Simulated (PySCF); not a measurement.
Consider C7H13FSSi.

The calculation's input:

```
{"job": {"kind": "nmr", "xc": "PBE0", "basis": "pcSseg-1"}, "charge": 0, "multiplicity": 1}
C      2.895203    -0.700828    -0.912783
C      2.252331     0.149991    -0.136419
C      1.088245     0.982270    -0.573416
C     -0.128467     0.788053     0.343888
F      0.235739     1.273793     1.607365
C     -1.295203     1.644081    -0.135210
S     -2.855775     1.263932     0.748722
Si    -2.106688    -0.519892     1.666432
C     -0.550956    -0.663070     0.567226
C     -0.821773    -1.419542    -0.728151
H      3.733172    -1.273840    -0.555725
H      2.620933    -0.852388    -1.944621
H      2.550635     0.291555     0.893563
H      1.366911     2.039445    -0.522855
H      0.811819     0.749829    -1.601601
H     -1.474069     1.490317    -1.197947
H     -1.082039     2.697699     0.041986
H     -3.046735    -1.605206     1.430737
H     -1.785330    -0.293036     3.068082
H      0.265085    -1.159833     1.097256
H     -1.157594    -2.428250    -0.498337
H     -1.598309    -0.931562    -1.313297
H      0.078114    -1.496534    -1.334817
```

Command:

```sh
OMP_NUM_THREADS=1 python probes_run.py task.json out
```

Geometry: GFN2-xTB.

All numbers below come from PBE0/pcSseg-1, SCF density, gas phase, non-relativistic (PySCF).

Predict the electron density and electron localisation function between the atoms.

Answer. C–Si (1.91 Å): ρ is about 0.92 e/Å³ halfway; the ELF peaks at about 0.95 between the atoms, as expected for localised, covalent bonding.
C–H (1.09 Å): the density is about 2 e/Å³ at the midpoint; the ELF climbs to about 1 towards the hydrogen, as it does in any bond to H: an ordinary covalent bond to hydrogen.

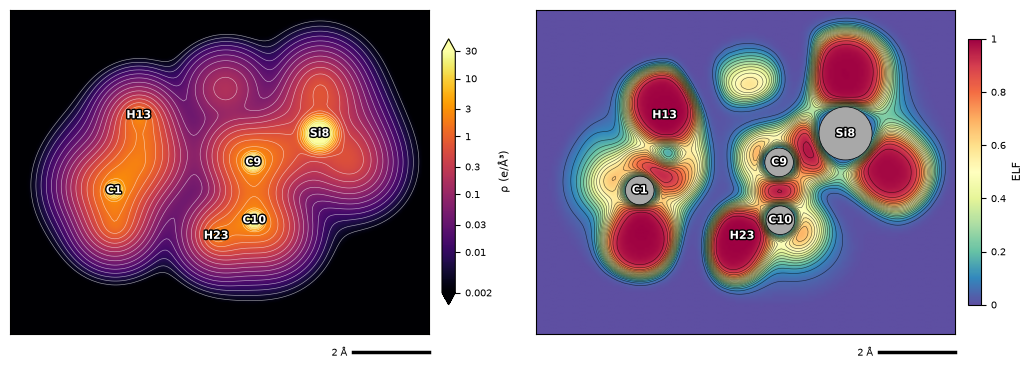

Computed electron density and electron localisation function on the plane of atoms C9, C10 and H23, in this order. Grey discs cover the atomic cores in the ELF map. 

Run time: the PBE0/pcSseg-1 NMR shielding run behind this (23 atoms in its input) took 3.4 min on one thread of Intel Xeon at 2.5 GHz, with a peak memory of 1.2 GiB. The host was shared with other jobs.
